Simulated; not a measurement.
Input

```
crystal:
  periodic: [false, false, false]
  atoms:
    - symbol: C
      position_ang: [-1.393683, 2.288198, 0.366763]
    - symbol: C
      position_ang: [-0.029512, 1.708804, 0.379498]
    - symbol: C
      position_ang: [0.981308, 2.221780, 1.127636]
    - symbol: C
      position_ang: [1.550706, 0.045321, -0.383278]
    - symbol: C
      position_ang: [0.285539, 0.513444, -0.449622]
    - symbol: O
      position_ang: [-2.310029, 1.850061, -0.290413]
    - symbol: Si
      position_ang: [2.499193, 1.148142, 0.805601]
    - symbol: H
      position_ang: [-1.523081, 3.185191, 1.025798]
    - symbol: H
      position_ang: [0.836293, 3.097962, 1.764834]
    - symbol: H
      position_ang: [2.998487, 0.460397, 2.031394]
    - symbol: H
      position_ang: [3.628512, 1.903462, 0.189966]
    - symbol: H
      position_ang: [1.880392, -0.825777, -0.953119]
    - symbol: H
      position_ang: [-0.512629, 0.082410, -1.060917]
basis:
  gaussian: {orbitals: def2-SVPD}
output: {forces: true, orbitals: {seedname: orbitals}}
hamiltonian: {xc: pbe0}
```

Launched as:

```sh
dft run input.yaml --threads 4 --pin off --max-ram 7830MiB --events-out events.jsonl --progress --plain --runs-dir runs
```

Geometry: B3LYP-D3(BJ)/def2-SVP.

Method: isolated molecule in a Gaussian basis; Kohn-Sham density functional theory, functional PBE0.

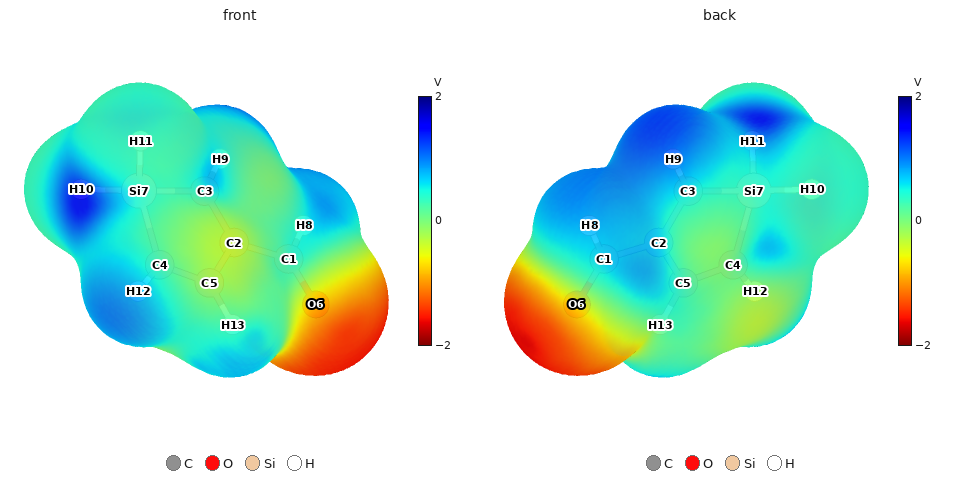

C5H6OSi. The molecular electrostatic potential painted on the density surface at 0.002 e/bohr³, seen from the front and from behind; red is negative and blue positive.

Q: Describe the electrostatic potential map.

A: The most negative region (about −1.6 V) lies over O6, the most positive (about +1.5 V) over Si7. O6 is a likely acceptor of a hydrogen bond.

Q: How polar is the molecule by this calculation?

A: Its dipole moment is 2.81 D.

The run behind this (13 atoms in its input) needed 4.5 s of wall time on 4 threads of Arm Neoverse V2. The host was shared, and the program was a development build.
